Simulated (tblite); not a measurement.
**C$_{6}$H$_{7}$OPSi: geometry relaxation**

C$_{6}$H$_{7}$OPSi, SMILES O=Cc1cpcc([SiH3])c1, computed with GFN2-xTB geometry optimisation, gas phase (tblite 0.8.0).

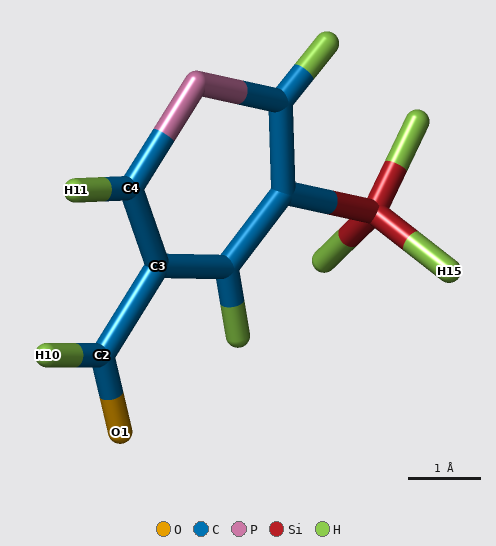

The input geometry (stick view, seen at a tilt; atoms are numbered from 1 in the order of the input). Bond lengths as drawn: C–C 1.35 to 1.49 Å, C–H 1.08 to 1.10 Å, C–O 1.26 Å, C–P 1.75 Å, C–Si 1.86 Å and H–Si 1.45 to 1.46 Å.

Input:
```
{"job": {"kind": "relax", "xc": "GFN2-xTB", "basis": "xTB"}, "charge": 0, "multiplicity": 1}
O     -2.411200    -2.054500    -0.766800
C     -2.602700    -0.882100    -0.334500
C     -1.453400     0.001800     0.007200
C     -1.804400     1.255100     0.466700
P     -0.448400     2.288600     0.866500
C      1.062200     1.476300     0.538500
C      0.965200     0.194500     0.052800
Si     2.580000    -0.675600    -0.279900
C     -0.202900    -0.469100    -0.182000
H     -3.623600    -0.509600    -0.170200
H     -2.823800     1.588300     0.610200
H      1.998900     1.974700     0.725200
H      2.465500    -1.263800    -1.601900
H      3.699000     0.244300    -0.167600
H      2.706600    -1.667100     0.784300
H     -0.114800    -1.492900    -0.559800
```

The first line tells a small driver script what to run in tblite; the rest is the geometry in Å.

Run on 1 CPU thread, shared host.

Launch command:
```bash
OMP_NUM_THREADS=1 python <driver script> task.json out
```

What the program printed:
```
step      E/eV     max force
  0    -670.60164    4.159
  1    -670.86114    4.657
  2    -671.04255    1.140
  3    -671.12029    0.716
  4    -671.19333    0.460
  5    -671.21262    0.371
  6    -671.22433    0.295
  7    -671.23116    0.224
  8    -671.23604    0.159
  9    -671.23982    0.192
 10    -671.24263    0.147
 11    -671.24443    0.105
 12    -671.24593    0.108
 13    -671.24753    0.113
 14    -671.24928    0.128
 15    -671.25089    0.107
 16    -671.25201    0.081
 17    -671.25265    0.069
 18    -671.25304    0.056
 19    -671.25334    0.057
 20    -671.25365    0.051
 21    -671.25403    0.058
 22    -671.25444    0.058
 23    -671.25481    0.050
 24    -671.25512    0.045
 25    -671.25540    0.063
 26    -671.25572    0.059
 27    -671.25610    0.048
 28    -671.25648    0.045
 29    -671.25675    0.034
 30    -671.25687    0.025
 31    -671.25693    0.018
 32    -671.25700    0.023
 33    -671.25709    0.028
 34    -671.25719    0.027
 35    -671.25726    0.017
 36    -671.25729    0.011
 37    -671.25731    0.012
 38    -671.25733    0.015
 39    -671.25736    0.014
 40    -671.25738    0.010
 41    -671.25739    0.008
```

Trajectory as extended XYZ (Å, eV, eV/Å), 14 of the 42 frames kept, from step=0 to step=41:
```
16
Properties=species:S:1:pos:R:3:forces:R:3 step=0 energy=-670.60164
O    -2.4112   -2.0545   -0.7668   -0.9160   3.3880   1.1910
C    -2.6027   -0.8821   -0.3345    1.3880  -3.7420  -1.1700
C    -1.4534    0.0018    0.0072   -3.3780  -0.1930  -0.2040
C    -1.8044    1.2551    0.4667    1.8500   0.3470   0.2280
P    -0.4484    2.2886    0.8665   -0.4430   2.1160   0.7790
C     1.0622    1.4763    0.5385   -1.9140  -0.1640  -0.0120
C     0.9652    0.1945    0.0528    1.6760   0.2170  -0.0140
Si    2.5800   -0.6756   -0.2799    0.4260  -0.6070   0.0240
C    -0.2029   -0.4691   -0.1820    0.9030  -1.5840  -0.5800
H    -3.6236   -0.5096   -0.1702    0.1710   0.0610  -0.0420
H    -2.8238    1.5883    0.6102    0.2590  -0.0350  -0.0480
H     1.9989    1.9747    0.7252   -0.1340   0.0190  -0.0060
H     2.4655   -1.2638   -1.6019    0.1050  -0.1230  -0.1730
H     3.6990    0.2443   -0.1676    0.1110   0.1760  -0.0670
H     2.7066   -1.6671    0.7843    0.0670  -0.1670   0.0030
H    -0.1148   -1.4929   -0.5598   -0.1710   0.2880   0.0910
16
Properties=species:S:1:pos:R:3:forces:R:3 step=3 energy=-671.12029
O    -2.4278   -2.0384   -0.7632   -0.3070   0.3740   0.1290
C    -2.5963   -0.9160   -0.3391    0.1640  -0.6670  -0.2010
C    -1.4948   -0.0109   -0.0025    0.0120   0.3700   0.1140
C    -1.7578    1.2679    0.4756    0.4620   0.0100   0.0550
P    -0.4618    2.3640    0.8941   -0.2120   0.5830   0.2070
C     1.0058    1.4843    0.5432   -0.4720  -0.0700  -0.0190
C     0.9898    0.1910    0.0483   -0.1890   0.3230   0.1050
Si    2.6042   -0.6981   -0.2806    0.1650  -0.1250  -0.0080
C    -0.1996   -0.4845   -0.1877    0.2060  -0.3990  -0.1740
H    -3.6117   -0.5101   -0.1729    0.0140   0.0270  -0.0060
H    -2.7994    1.5858    0.6076    0.5380  -0.0260  -0.0350
H     1.9758    1.9696    0.7227   -0.6370  -0.1130  -0.0490
H     2.4707   -1.2699   -1.6098    0.1270  -0.1300  -0.1340
H     3.7037    0.2505   -0.1709    0.1060   0.0870  -0.0670
H     2.7105   -1.6774    0.7865    0.1060  -0.2680   0.0880
H    -0.1190   -1.4990   -0.5627   -0.0830   0.0240  -0.0030
16
Properties=species:S:1:pos:R:3:forces:R:3 step=6 energy=-671.22433
O    -2.4507   -2.0438   -0.7662    0.0110   0.0330   0.0270
C    -2.5904   -0.9274   -0.3389    0.0010   0.2870   0.0670
C    -1.4807   -0.0038   -0.0018    0.0650  -0.1160  -0.0080
C    -1.7127    1.2778    0.4843   -0.0220  -0.1020  -0.0460
P    -0.4790    2.4237    0.9153   -0.0130  -0.1510  -0.0610
C     0.9474    1.4926    0.5470   -0.0310  -0.0430  -0.0300
C     0.9788    0.2009    0.0506   -0.0030  -0.0700  -0.0050
Si    2.6168   -0.7083   -0.2786   -0.1770   0.1290   0.0800
C    -0.1937   -0.5002   -0.1963    0.0480  -0.0270  -0.0240
H    -3.6054   -0.5082   -0.1738    0.0670   0.0500   0.0310
H    -2.7456    1.5849    0.6047    0.0180   0.0660   0.0270
H     1.9108    1.9617    0.7189   -0.1440   0.1450   0.0500
H     2.4860   -1.2835   -1.6210    0.1190  -0.0210   0.1080
H     3.7140    0.2582   -0.1789   -0.0170  -0.0480  -0.0530
H     2.7225   -1.7046    0.7921    0.0710  -0.0460  -0.1100
H    -0.1257   -1.5109   -0.5687    0.0070  -0.0860  -0.0510
16
Properties=species:S:1:pos:R:3:forces:R:3 step=9 energy=-671.23982
O    -2.4550   -2.0321   -0.7606   -0.0060   0.0170  -0.0010
C    -2.5868   -0.9118   -0.3362   -0.0660  -0.0950  -0.0050
C    -1.4714   -0.0101   -0.0013   -0.0350   0.0060  -0.0260
C    -1.7089    1.2690    0.4810   -0.0480   0.0160   0.0110
P    -0.4846    2.4157    0.9114   -0.0430   0.0570   0.0120
C     0.9357    1.4887    0.5442    0.0210   0.0120   0.0090
C     0.9749    0.1977    0.0517    0.0000  -0.0350  -0.0080
Si    2.6040   -0.6982   -0.2705    0.1670  -0.0930  -0.0120
C    -0.1884   -0.5104   -0.2016   -0.0600  -0.0370   0.0060
H    -3.5995   -0.4982   -0.1692    0.0100   0.1480   0.0470
H    -2.7351    1.5909    0.6068   -0.0630  -0.0320  -0.0080
H     1.8844    1.9776    0.7241    0.0180   0.0860   0.0250
H     2.5025   -1.2878   -1.6094    0.0650  -0.0010   0.0850
H     3.7132    0.2541   -0.1863   -0.0260  -0.0020  -0.0190
H     2.7328   -1.7144    0.7798    0.0340  -0.0030  -0.0810
H    -0.1254   -1.5217   -0.5754    0.0320  -0.0450  -0.0360
16
Properties=species:S:1:pos:R:3:forces:R:3 step=13 energy=-671.24753
O    -2.4651   -2.0294   -0.7597   -0.1130  -0.0040   0.0070
C    -2.5929   -0.9106   -0.3335   -0.0040   0.0860   0.0110
C    -1.4723   -0.0123   -0.0043    0.0230  -0.0230   0.0080
C    -1.7136    1.2669    0.4809   -0.0200  -0.0350  -0.0200
P    -0.4926    2.4171    0.9094    0.0100  -0.0380  -0.0220
C     0.9304    1.4876    0.5440   -0.0040  -0.0090  -0.0010
C     0.9752    0.1924    0.0528    0.0310   0.0150   0.0200
Si    2.6160   -0.7015   -0.2664   -0.0490   0.0450   0.0150
C    -0.1896   -0.5191   -0.2032    0.0290   0.0530   0.0090
H    -3.5958   -0.4691   -0.1588    0.0210  -0.0230  -0.0030
H    -2.7416    1.5864    0.6058   -0.0410  -0.0480  -0.0130
H     1.8702    1.9969    0.7295   -0.0010  -0.0440  -0.0200
H     2.5243   -1.2947   -1.5961    0.0380  -0.0440  -0.0610
H     3.7138    0.2567   -0.1929    0.0450   0.0560   0.0120
H     2.7470   -1.7271    0.7649    0.0450  -0.0580   0.0340
H    -0.1210   -1.5313   -0.5837   -0.0100   0.0730   0.0250
16
Properties=species:S:1:pos:R:3:forces:R:3 step=16 energy=-671.25201
O    -2.4919   -2.0269   -0.7580   -0.0550   0.0540   0.0250
C    -2.5981   -0.9054   -0.3320   -0.0220   0.0420   0.0020
C    -1.4713   -0.0143   -0.0052    0.0140  -0.0270   0.0020
C    -1.7214    1.2635    0.4793    0.0130  -0.0350  -0.0140
P    -0.4983    2.4133    0.9046   -0.0360   0.0030  -0.0040
C     0.9279    1.4869    0.5446   -0.0030   0.0010  -0.0010
C     0.9798    0.1912    0.0566    0.0060  -0.0100  -0.0040
Si    2.6237   -0.7011   -0.2631    0.0260  -0.0210  -0.0100
C    -0.1866   -0.5169   -0.2023    0.0000   0.0140  -0.0020
H    -3.5929   -0.4482   -0.1509    0.0010  -0.0390  -0.0120
H    -2.7544    1.5726    0.6021    0.0350  -0.0240  -0.0080
H     1.8633    2.0028    0.7298    0.0260  -0.0380  -0.0100
H     2.5460   -1.3062   -1.5955    0.0200   0.0270   0.0380
H     3.7207    0.2682   -0.1950   -0.0470  -0.0260   0.0210
H     2.7646   -1.7443    0.7592    0.0240   0.0630  -0.0340
H    -0.1187   -1.5265   -0.5858   -0.0020   0.0140   0.0110
16
Properties=species:S:1:pos:R:3:forces:R:3 step=19 energy=-671.25334
O    -2.5043   -2.0227   -0.7559   -0.0050  -0.0180  -0.0110
C    -2.6011   -0.9003   -0.3313   -0.0160  -0.0260   0.0030
C    -1.4701   -0.0167   -0.0052   -0.0080   0.0060  -0.0060
C    -1.7218    1.2600    0.4779    0.0180   0.0140   0.0080
P    -0.5020    2.4120    0.9027    0.0260   0.0080   0.0000
C     0.9270    1.4867    0.5446    0.0050  -0.0020  -0.0020
C     0.9817    0.1907    0.0574   -0.0130   0.0040  -0.0060
Si    2.6266   -0.7015   -0.2631   -0.0180   0.0200  -0.0030
C    -0.1851   -0.5160   -0.2025    0.0000  -0.0300  -0.0060
H    -3.5939   -0.4451   -0.1496   -0.0410   0.0390   0.0100
H    -2.7546    1.5665    0.6003    0.0070  -0.0080  -0.0030
H     1.8640    2.0002    0.7289    0.0100  -0.0150  -0.0010
H     2.5537   -1.3067   -1.5927    0.0100   0.0120  -0.0090
H     3.7184    0.2694   -0.1930   -0.0070   0.0080   0.0210
H     2.7721   -1.7430    0.7555    0.0220   0.0210   0.0120
H    -0.1181   -1.5244   -0.5854    0.0100  -0.0340  -0.0090
16
Properties=species:S:1:pos:R:3:forces:R:3 step=22 energy=-671.25444
O    -2.5182   -2.0210   -0.7555   -0.0080  -0.0010   0.0010
C    -2.6082   -0.8987   -0.3297   -0.0120   0.0290   0.0060
C    -1.4702   -0.0192   -0.0064   -0.0130  -0.0220   0.0000
C    -1.7186    1.2582    0.4776   -0.0010  -0.0140  -0.0120
P    -0.5012    2.4131    0.9011    0.0300  -0.0170  -0.0030
C     0.9269    1.4859    0.5441    0.0100  -0.0200  -0.0110
C     0.9805    0.1898    0.0566   -0.0290  -0.0220  -0.0110
Si    2.6271   -0.6990   -0.2635   -0.0250   0.0240   0.0100
C    -0.1851   -0.5201   -0.2038   -0.0280  -0.0080  -0.0060
H    -3.6007   -0.4356   -0.1465    0.0390  -0.0020   0.0000
H    -2.7529    1.5592    0.5980    0.0000   0.0250   0.0100
H     1.8666    1.9948    0.7278   -0.0020   0.0000   0.0020
H     2.5636   -1.3047   -1.5914   -0.0010   0.0020  -0.0390
H     3.7146    0.2724   -0.1868    0.0280   0.0490   0.0140
H     2.7840   -1.7372    0.7539    0.0090  -0.0110   0.0390
H    -0.1157   -1.5290   -0.5868    0.0020  -0.0120  -0.0010
16
Properties=species:S:1:pos:R:3:forces:R:3 step=25 energy=-671.25540
O    -2.5310   -2.0189   -0.7547   -0.0140   0.0090   0.0060
C    -2.6150   -0.8960   -0.3284    0.0140  -0.0110  -0.0090
C    -1.4724   -0.0230   -0.0072    0.0000   0.0050   0.0050
C    -1.7159    1.2556    0.4761   -0.0090   0.0020  -0.0030
P    -0.4971    2.4109    0.8991   -0.0210  -0.0200  -0.0030
C     0.9286    1.4823    0.5421   -0.0080  -0.0220  -0.0080
C     0.9761    0.1861    0.0543    0.0190  -0.0230  -0.0080
Si    2.6259   -0.6945   -0.2633    0.0580  -0.0250  -0.0030
C    -0.1883   -0.5256   -0.2059   -0.0010  -0.0010  -0.0030
H    -3.6034   -0.4273   -0.1438    0.0120   0.0010   0.0020
H    -2.7506    1.5567    0.5974    0.0150   0.0340   0.0110
H     1.8697    1.9890    0.7269   -0.0110  -0.0140  -0.0070
H     2.5714   -1.3012   -1.5943   -0.0020   0.0250   0.0150
H     3.7134    0.2808   -0.1791   -0.0180   0.0210   0.0010
H     2.7949   -1.7313    0.7574   -0.0110   0.0160   0.0020
H    -0.1138   -1.5347   -0.5880   -0.0240   0.0020   0.0020
16
Properties=species:S:1:pos:R:3:forces:R:3 step=28 energy=-671.25648
O    -2.5479   -2.0165   -0.7534    0.0080  -0.0210  -0.0100
C    -2.6208   -0.8930   -0.3277    0.0020  -0.0250   0.0020
C    -1.4744   -0.0271   -0.0076    0.0230   0.0170  -0.0130
C    -1.7146    1.2527    0.4738   -0.0030   0.0120   0.0130
P    -0.4948    2.4048    0.8964    0.0160   0.0030   0.0020
C     0.9287    1.4735    0.5381   -0.0060  -0.0080   0.0020
C     0.9747    0.1771    0.0502    0.0400   0.0040   0.0060
Si    2.6335   -0.6925   -0.2628    0.0000   0.0100   0.0050
C    -0.1917   -0.5322   -0.2088    0.0440  -0.0040   0.0060
H    -3.6032   -0.4170   -0.1401   -0.0390   0.0190   0.0050
H    -2.7459    1.5612    0.5990   -0.0180   0.0100  -0.0010
H     1.8697    1.9802    0.7245   -0.0120  -0.0240  -0.0140
H     2.5803   -1.2932   -1.5961    0.0130   0.0120   0.0160
H     3.7098    0.2958   -0.1705   -0.0250   0.0020  -0.0100
H     2.8057   -1.7233    0.7629   -0.0050   0.0020  -0.0050
H    -0.1166   -1.5415   -0.5893   -0.0390  -0.0080  -0.0050
16
Properties=species:S:1:pos:R:3:forces:R:3 step=32 energy=-671.25700
O    -2.5541   -2.0165   -0.7533    0.0080   0.0120   0.0070
C    -2.6233   -0.8928   -0.3270    0.0040   0.0100  -0.0030
C    -1.4734   -0.0275   -0.0092   -0.0110   0.0040   0.0040
C    -1.7142    1.2522    0.4740    0.0030   0.0020  -0.0010
P    -0.4921    2.4027    0.8957   -0.0060   0.0010   0.0040
C     0.9287    1.4689    0.5367    0.0040   0.0000   0.0020
C     0.9766    0.1730    0.0491   -0.0200  -0.0070   0.0040
Si    2.6365   -0.6908   -0.2616    0.0040  -0.0060   0.0030
C    -0.1905   -0.5352   -0.2094   -0.0230  -0.0010  -0.0010
H    -3.6057   -0.4121   -0.1384    0.0130  -0.0130  -0.0020
H    -2.7456    1.5634    0.5992    0.0080  -0.0090  -0.0060
H     1.8699    1.9737    0.7217    0.0140   0.0010  -0.0030
H     2.5865   -1.2885   -1.5955    0.0160   0.0000   0.0030
H     3.7057    0.3036   -0.1680   -0.0040   0.0110  -0.0080
H     2.8100   -1.7199    0.7648    0.0000  -0.0060  -0.0030
H    -0.1226   -1.5452   -0.5903   -0.0100   0.0010   0.0000
16
Properties=species:S:1:pos:R:3:forces:R:3 step=35 energy=-671.25726
O    -2.5548   -2.0151   -0.7521    0.0070   0.0040   0.0030
C    -2.6240   -0.8910   -0.3269    0.0010  -0.0050  -0.0070
C    -1.4742   -0.0265   -0.0100   -0.0100   0.0030   0.0130
C    -1.7133    1.2527    0.4744    0.0000   0.0080  -0.0040
P    -0.4898    2.4020    0.8963   -0.0080  -0.0030   0.0020
C     0.9295    1.4660    0.5366   -0.0030  -0.0030  -0.0020
C     0.9747    0.1693    0.0497   -0.0030  -0.0030  -0.0010
Si    2.6373   -0.6896   -0.2596    0.0120  -0.0100  -0.0070
C    -0.1930   -0.5375   -0.2096   -0.0100   0.0040  -0.0010
H    -3.6059   -0.4114   -0.1378   -0.0060  -0.0010   0.0000
H    -2.7450    1.5631    0.5979    0.0090   0.0030   0.0010
H     1.8725    1.9692    0.7187   -0.0020  -0.0020   0.0000
H     2.5945   -1.2856   -1.5945    0.0100  -0.0030   0.0020
H     3.7019    0.3110   -0.1688   -0.0100  -0.0010   0.0010
H     2.8123   -1.7199    0.7655    0.0030   0.0020  -0.0050
H    -0.1303   -1.5478   -0.5912    0.0100   0.0080   0.0040
16
Properties=species:S:1:pos:R:3:forces:R:3 step=38 energy=-671.25733
O    -2.5548   -2.0147   -0.7518    0.0030  -0.0050  -0.0040
C    -2.6247   -0.8906   -0.3271   -0.0040   0.0030   0.0080
C    -1.4752   -0.0263   -0.0090    0.0040  -0.0020  -0.0040
C    -1.7131    1.2534    0.4740   -0.0040  -0.0020   0.0010
P    -0.4897    2.4017    0.8966    0.0090   0.0010   0.0000
C     0.9292    1.4650    0.5363    0.0000  -0.0010   0.0000
C     0.9742    0.1682    0.0496    0.0040   0.0020  -0.0030
Si    2.6382   -0.6901   -0.2598   -0.0120   0.0040   0.0000
C    -0.1942   -0.5376   -0.2096    0.0070   0.0010   0.0040
H    -3.6067   -0.4110   -0.1376   -0.0050  -0.0040  -0.0040
H    -2.7443    1.5635    0.5977   -0.0090   0.0110   0.0030
H     1.8725    1.9679    0.7181   -0.0040  -0.0020   0.0010
H     2.5979   -1.2857   -1.5943    0.0070  -0.0080  -0.0070
H     3.7000    0.3129   -0.1687   -0.0030   0.0030   0.0020
H     2.8139   -1.7198    0.7652    0.0040  -0.0030   0.0010
H    -0.1307   -1.5477   -0.5912    0.0030   0.0010   0.0010
16
Properties=species:S:1:pos:R:3:forces:R:3 step=41 energy=-671.25739
O    -2.5531   -2.0145   -0.7518   -0.0060   0.0020   0.0000
C    -2.6252   -0.8905   -0.3267    0.0030  -0.0020   0.0020
C    -1.4760   -0.0258   -0.0083    0.0010   0.0020  -0.0050
C    -1.7135    1.2544    0.4740   -0.0020  -0.0020   0.0060
P    -0.4887    2.4014    0.8971   -0.0040   0.0020  -0.0020
C     0.9292    1.4639    0.5363    0.0020   0.0040   0.0020
C     0.9739    0.1674    0.0492   -0.0020   0.0020  -0.0010
Si    2.6376   -0.6905   -0.2602    0.0010  -0.0020  -0.0030
C    -0.1950   -0.5374   -0.2089   -0.0010  -0.0030   0.0000
H    -3.6082   -0.4121   -0.1383    0.0040  -0.0060  -0.0040
H    -2.7446    1.5658    0.5978    0.0000   0.0060   0.0000
H     1.8726    1.9662    0.7177    0.0050   0.0040   0.0040
H     2.6022   -1.2868   -1.5949    0.0010  -0.0040  -0.0020
H     3.6971    0.3149   -0.1685   -0.0010   0.0010   0.0030
H     2.8153   -1.7202    0.7649    0.0020   0.0010  -0.0020
H    -0.1311   -1.5472   -0.5907   -0.0040  -0.0060   0.0000
```

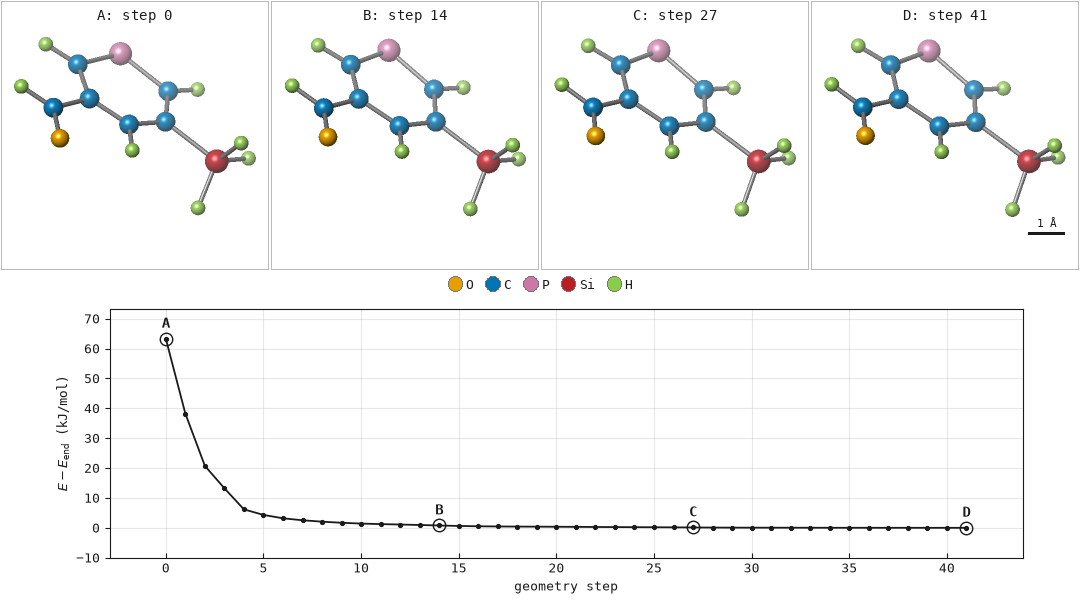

Frames of the relaxation (ball-and-stick view, seen at a tilt) above the curves, on which the letters mark them (steps are counted from 0).

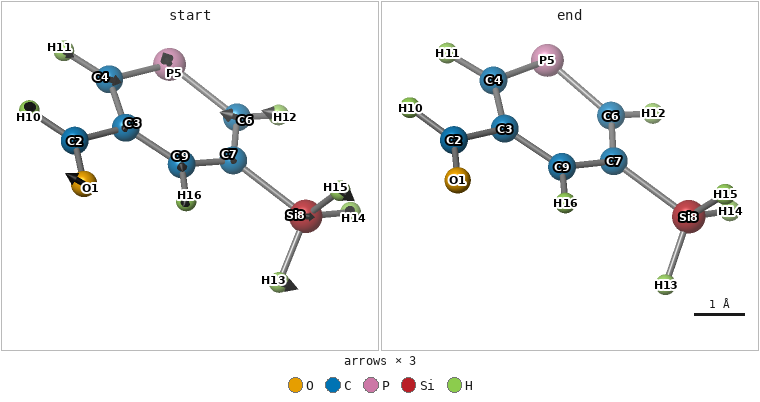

Before (left) and after (right) the relaxation, at one scale (ball-and-stick view, seen at a tilt). The black arrows give the displacements, magnified 3 times. The atom that moves furthest after the best rigid fit is O1 (0.15 Å). By element the largest moves are O 0.15 Å, H 0.14 Å, C 0.13 Å, P 0.12 Å, Si 0.06 Å. Distances before and after: O1–C2 1.264 → 1.204 Å, C3–C9 1.350 → 1.394 Å, C7–Si8 1.864 → 1.897 Å, C7–C9 1.364 → 1.389 Å. Among the angles that change: P5–C6–C7 116.1° → 127.2°, C4–P5–C6 110.6° → 99.7°, C3–C4–P5 114.5° → 125.1°. Over 41 geometry steps the energy falls by 63.3 kJ/mol. Largest force component: 3.7 eV/Å at the start, 0.006 eV/Å at the end. (Atoms are counted from 1 in the order of the input.)

Summary:

- outcome: converged
- total energy: −671.2574 eV
- peak memory: 0.18 GiB
